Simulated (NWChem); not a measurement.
**One shape, several levels: doublet C4H10O+**

Wanted: a comparison of 4 runs (UHF/STO-3G, UHF/3-21G, UB3LYP/6-31G*) of doublet C4H10O+. 

The results are computed with NWChem 7.3.0.

### Step 1. The structure to begin with

The species is C4H10O+ (15 atoms), typed as a doublet with charge +1. SMILES of the parent species: `CC(C)CO`. The coordinates come from a PBE0-D4/def2-TZVP relaxation. That shape belongs to the parent species and isn't relaxed for this state.

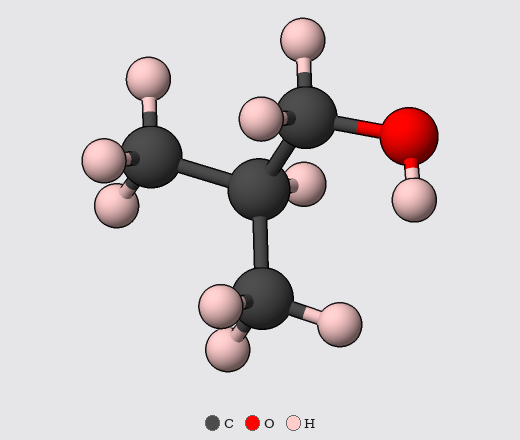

Viewed from a chosen angle; carbon dark grey, oxygen red, hydrogen pink.

### Step 2. A single-point energy at UHF/STO-3G (run 1)

Input file work.nw:

```
start work
memory stack 880 mb heap 220 mb global 1100 mb
charge 1

geometry units angstroms noautosym nocenter noautoz
  C       -0.894400      -0.093100       1.101200
  C        0.344700       0.123400       0.245900
  C        1.128800      -1.169000       0.078800
  C       -0.012300       0.687300      -1.122400
  O       -0.647600       1.946300      -1.078300
  H       -1.432100       0.840900       1.285900
  H       -0.631200      -0.507000       2.077500
  H       -1.582400      -0.796400       0.619200
  H        0.983900       0.863600       0.742600
  H        2.031500      -1.015500      -0.518300
  H        0.523400      -1.931600      -0.421700
  H        1.433000      -1.573600       1.046800
  H        0.899800       0.836400      -1.706300
  H       -0.629200      -0.045900      -1.666100
  H       -1.515900       1.834100      -0.684800
end

basis spherical bse
  * library STO-3G
end

scf
  doublet
  uhf
  thresh 1e-08
  maxiter 80
  print medium
end

task scf
```

Launch:

```bash
$ nwchem work.nw > work.out
```

The log of the run:

```text
Northwest Computational Chemistry Package (NWChem) 7.3.0
             --------------------------------------------------------

           Job information
           ---------------

    nwchem branch   = 7.3.0
    use scalapack   = T
    input           = work.nw
    prefix          = work.
    data base       = ./work.db
    status          = startup
    nproc           =        1

           Memory information
           ------------------

    heap     =     28835838 doubles =      220.0 Mbytes
    stack    =    115343355 doubles =      880.0 Mbytes
    global   =    144179200 doubles =     1100.0 Mbytes (distinct from heap & stack)
    total    =    288358393 doubles =     2200.0 Mbytes
    verify   = yes
    hardfail = no

           Directory information
           ---------------------

  0 permanent = .
  0 scratch   = .

                                NWChem Input Module
                                -------------------

 Scaling coordinates for geometry "geometry" by  1.889725989
 (inverse scale =  0.529177249)

[... 22 lines left out ...]
            Nuclear Dipole moment (a.u.)
[... 117 lines left out ...]
 1-e energy   =    -679.989103
[... 7 lines left out ...]
         Quadratically convergent UHF
[... 16 lines left out ...]
       Final UHF  results
[... 3 lines left out ...]
      One electron energy =   -685.007705823445
[... 1 line left out ...]
 Nuclear repulsion energy =    193.835882621070
[... 43 lines left out ...]
          Final beta eigenvalues
[... 233 lines left out ...]
                     UHF Final Beta Molecular Orbital Analysis
[... 226 lines left out ...]
   Mulliken analysis of the beta density
   -------------------------------------

    Atom       Charge   Shell Charges
 -----------   ------   -------------------------------------------------------
    1 C    6     3.10   1.00  0.59  1.51
    2 C    6     2.98   1.00  0.58  1.40
    3 C    6     3.09   1.00  0.59  1.50
[... 11 lines of this table left out ...]
   15 H    1     0.33   0.33

   Mulliken analysis of the spin density
   -------------------------------------

    Atom       Charge   Shell Charges
 -----------   ------   -------------------------------------------------------
    1 C    6    -0.01  -0.00 -0.00 -0.01
    2 C    6     0.07   0.00  0.01  0.06
    3 C    6    -0.00  -0.00 -0.00 -0.00
[... 11 lines of this table left out ...]
   15 H    1    -0.06  -0.06

       Multipole analysis of the density wrt the origin
       ------------------------------------------------

     L   x y z        total         alpha         beta         nuclear
     -   - - -        -----         -----         ----         -------
     0   0 0 0      1.000000    -21.000000    -20.000000     42.000000

     1   1 0 0     -1.159248      1.585931      0.465844     -3.211022
[... 8 lines of this table left out ...]
     2   0 0 2    -18.016486    -81.427275    -76.358554    139.769344

 Task  times  cpu:        7.5s     wall:        7.5s
 Total times  cpu:        7.6s     wall:        7.6s
```

It took 8.4 s on 1 thread of Intel Xeon Platinum 8488C (Sapphire Rapids), shared host; peak memory 0.096 GiB.

### Step 3. The energy at UHF/3-21G (run 2)

Input file run.py:

```python
from ase import Atoms
from ase.calculators.nwchem import NWChem

molecule = Atoms(['C', 'C', 'C', 'C', 'O', 'H', 'H', 'H', 'H', 'H', 'H', 'H', 'H', 'H', 'H'], positions=[
    [-0.894400, -0.093100, 1.101200],
    [0.344700, 0.123400, 0.245900],
    [1.128800, -1.169000, 0.078800],
    [-0.012300, 0.687300, -1.122400],
    [-0.647600, 1.946300, -1.078300],
    [-1.432100, 0.840900, 1.285900],
    [-0.631200, -0.507000, 2.077500],
    [-1.582400, -0.796400, 0.619200],
    [0.983900, 0.863600, 0.742600],
    [2.031500, -1.015500, -0.518300],
    [0.523400, -1.931600, -0.421700],
    [1.433000, -1.573600, 1.046800],
    [0.899800, 0.836400, -1.706300],
    [-0.629200, -0.045900, -1.666100],
    [-1.515900, 1.834100, -0.684800],
])

calc = NWChem(
    label='test',
    theory='scf',
    memory='2200 mb',
    basis='3-21G',
    basispar='spherical bse',
    charge=1,
    scf={'nopen': '1', 'uhf': None, 'thresh': '1e-08', 'maxiter': '80', 'print': 'low'},
    task='energy',
)
molecule.calc = calc

e = molecule.get_potential_energy()
print(f"E = {e:.6f} eV")
```

Launch:

```bash
$ export ASE_NWCHEM_COMMAND="nwchem PREFIX.nwi > PREFIX.nwo"
$ python run.py
```

The log of the run:

```text
E = -6273.046613 eV
```

The calculator wrote test.nwi:

```
title "test"

permanent_dir test

scratch_dir test

start test

geometry units angstrom nocenter noautosym noautoz
  C  -8.9439999999999997e-01 -9.3100000000000002e-02 1.1012000000000000e+00
  C  3.4470000000000001e-01 1.2340000000000000e-01 2.4590000000000001e-01
  C  1.1288000000000000e+00 -1.1690000000000000e+00 7.8799999999999995e-02
  C  -1.2300000000000000e-02 6.8730000000000002e-01 -1.1224000000000001e+00
  O  -6.4759999999999995e-01 1.9462999999999999e+00 -1.0783000000000000e+00
  H  -1.4320999999999999e+00 8.4089999999999998e-01 1.2859000000000000e+00
  H  -6.3119999999999998e-01 -5.0700000000000001e-01 2.0775000000000001e+00
  H  -1.5824000000000000e+00 -7.9640000000000000e-01 6.1919999999999997e-01
  H  9.8390000000000000e-01 8.6360000000000003e-01 7.4260000000000004e-01
  H  2.0314999999999999e+00 -1.0155000000000001e+00 -5.1829999999999998e-01
  H  5.2339999999999998e-01 -1.9316000000000000e+00 -4.2170000000000002e-01
  H  1.4330000000000001e+00 -1.5736000000000001e+00 1.0468000000000000e+00
  H  8.9980000000000004e-01 8.3640000000000003e-01 -1.7062999999999999e+00
  H  -6.2919999999999998e-01 -4.5900000000000003e-02 -1.6660999999999999e+00
  H  -1.5159000000000000e+00 1.8341000000000001e+00 -6.8479999999999996e-01
end

charge 1

memory 2200 mb

basis spherical bse noprint
   * library 3-21G
end

scf
  nopen 1
  uhf
  thresh 1e-08
  maxiter 80
  print low
end

task scf energy
```

test.nwo:

```text
Northwest Computational Chemistry Package (NWChem) 7.3.0
             --------------------------------------------------------

           Job information
           ---------------

    nwchem branch   = 7.3.0
    use scalapack   = T
    input           = test.nwi
    prefix          = test.
    data base       = test/test.db
    status          = startup
    nproc           =        1

           Memory information
           ------------------

    heap     =     72089600 doubles =      550.0 Mbytes
    stack    =     72089597 doubles =      550.0 Mbytes
    global   =    144179200 doubles =     1100.0 Mbytes (distinct from heap & stack)
    total    =    288358397 doubles =     2200.0 Mbytes
    verify   = yes
    hardfail = no

           Directory information
           ---------------------

  0 permanent = test
  0 scratch   = test

                                NWChem Input Module
                                -------------------

                                       test
                                       ----

[... 25 lines left out ...]
            Nuclear Dipole moment (a.u.)
[... 62 lines left out ...]

                                 NWChem SCF Module
                                 -----------------

                                       test

  ao basis        = "ao basis"
  functions       =    65
  atoms           =    15
  alpha electrons =    21
  beta  electrons =    20
  charge          =   1.00
  wavefunction    = UHF
  input vectors   = atomic
  output vectors  = test/test.movecs
  use symmetry    = F
  symmetry adapt  = F

 Forming initial guess at       0.0s

 Starting SCF solution at       0.1s

  ga_iter_lsolve: convergence stagnant ... aborting solve

       Final UHF  results
       ------------------

         Total SCF energy =   -230.530212869439
      One electron energy =   -686.390086861120
      Two electron energy =    262.023991370612
 Nuclear repulsion energy =    193.835882621069

                       Sz =      0.5000
                 Sz(Sz+1) =      0.7500
                      S^2 =      0.7593

        Time for solution =     15.3s

 Task  times  cpu:       15.4s     wall:       15.4s
 Total times  cpu:       15.5s     wall:       15.5s
```

Wall time 17 s (1 thread of Intel Xeon Platinum 8488C (Sapphire Rapids), shared host); peak memory 0.099 GiB.

Run 3 isn't shown in full; the table further down has it.

### Step 4. The energy at UB3LYP/6-31G(d) (Cartesian functions) (run 4)

Input file struct.nw:

```
START struct
TITLE "C4H10O"
memory total 2200 mb
charge 1
GEOMETRY noautosym nocenter noautoz
   C    -0.894400   -0.093100    1.101200
   C     0.344700    0.123400    0.245900
   C     1.128800   -1.169000    0.078800
   C    -0.012300    0.687300   -1.122400
   O    -0.647600    1.946300   -1.078300
   H    -1.432100    0.840900    1.285900
   H    -0.631200   -0.507000    2.077500
   H    -1.582400   -0.796400    0.619200
   H     0.983900    0.863600    0.742600
   H     2.031500   -1.015500   -0.518300
   H     0.523400   -1.931600   -0.421700
   H     1.433000   -1.573600    1.046800
   H     0.899800    0.836400   -1.706300
   H    -0.629200   -0.045900   -1.666100
   H    -1.515900    1.834100   -0.684800
END
BASIS
   * library 6-31G*
END
DFT
   xc b3lyp
   mult 2
   grid fine
   convergence energy 1e-08
   iterations 100
   mulliken
   noprint "final vectors analysis"
END
TASK dft
```

Launch:

```bash
$ nwchem struct.nw > struct.out
```

The log of the run:

```text
Northwest Computational Chemistry Package (NWChem) 7.3.0
             --------------------------------------------------------

           Job information
           ---------------

    nwchem branch   = 7.3.0
    use scalapack   = T
    input           = struct.nw
    prefix          = struct.
    data base       = ./struct.db
    status          = startup
    nproc           =        1

           Memory information
           ------------------

    heap     =     72089594 doubles =      550.0 Mbytes
    stack    =     72089599 doubles =      550.0 Mbytes
    global   =    144179200 doubles =     1100.0 Mbytes (distinct from heap & stack)
    total    =    288358393 doubles =     2200.0 Mbytes
    verify   = yes
    hardfail = no

           Directory information
           ---------------------

  0 permanent = .
  0 scratch   = .

                                NWChem Input Module
                                -------------------

                                      C4H10O
                                      ------

[... 25 lines left out ...]
            Nuclear Dipole moment (a.u.)
[... 98 lines left out ...]
  convergence criterion.
[... 16 lines left out ...]
          Convergence on density requested:  1.00D-05
[... 23 lines left out ...]
          Spatial weights used:  Erf1
[... 3 lines left out ...]
          Convergence aids based upon iterative change in
[... 29 lines left out ...]
 Total energy =    -229.675168
[... 1 line left out ...]
 2-e energy   =     254.329529
[... 103 lines left out ...]
         Total DFT energy =     -233.301466644639
[... 1 line left out ...]
           Coulomb energy =      295.808599754966
[... 1 line left out ...]
 Nuclear repulsion energy =      193.835882621070
[... 88 lines left out ...]
   alpha     81     82     83     84     85     86     87     88     89     90
    beta     82     81     83     84     85     86     87     88     89     90
 overlap   0.969  0.998  0.997  0.998  0.999  0.998  0.999  0.998  0.998  1.000

   alpha     91     92     93     94     95
    beta     91     92     93     94     95
 overlap   1.000  1.000  0.998  0.998  1.000

     --------------------------
     Expectation value of S2:
     --------------------------
      <S2> =      0.7533 (Exact =     0.7500)

 center of mass
 --------------
 x =  -0.08865979 y =   0.61756976 z =  -0.32717240

 moments of inertia (a.u.)
 ------------------
         536.916884416766         141.418041377946           5.878550600225
         141.418041377946         394.351670653551         154.856511055618
           5.878550600225         154.856511055618         491.571426689821

     Multipole analysis of the density
     ---------------------------------

     L   x y z        total         alpha         beta         nuclear
     -   - - -        -----         -----         ----         -------
     0   0 0 0      1.000000    -21.000000    -20.000000     42.000000

     1   1 0 0     -0.562379      1.571781      1.076863     -3.211022
[... 8 lines of this table left out ...]
     2   0 0 2    -17.824558    -81.251686    -76.342216    139.769344

 Task  times  cpu:       71.0s     wall:       71.0s
 Total times  cpu:       71.0s     wall:       71.0s
```

Wall time 72 s (1 thread of Intel Xeon Platinum 8488C (Sapphire Rapids), shared host); peak memory 0.12 GiB.

### Step 5. The series

```tsv
run	level	SCF iteration cap	module	integration grid	energy (Eh)	⟨S²⟩	wall time
1	UHF/STO-3G	80	scf	–	-229.036376	0.757	8.4 s
2	UHF/3-21G	80	scf	–	-230.530213	0.759	17 s
3	UB3LYP/6-31G* (spherical functions)	100	dft	fine	-233.297532	0.753	67 s
4	UB3LYP/6-31G* (Cartesian functions)	100	dft	fine	-233.301467	0.753	72 s
```

### Step 6. Summary of results

| quantity | value |
| --- | --- |
| run 4: total energy | -233.30147 Eh |
| run 4: ⟨S²⟩ | 0.753 |

**Reading.** All runs together took 2.7 min, the longest 72 s.
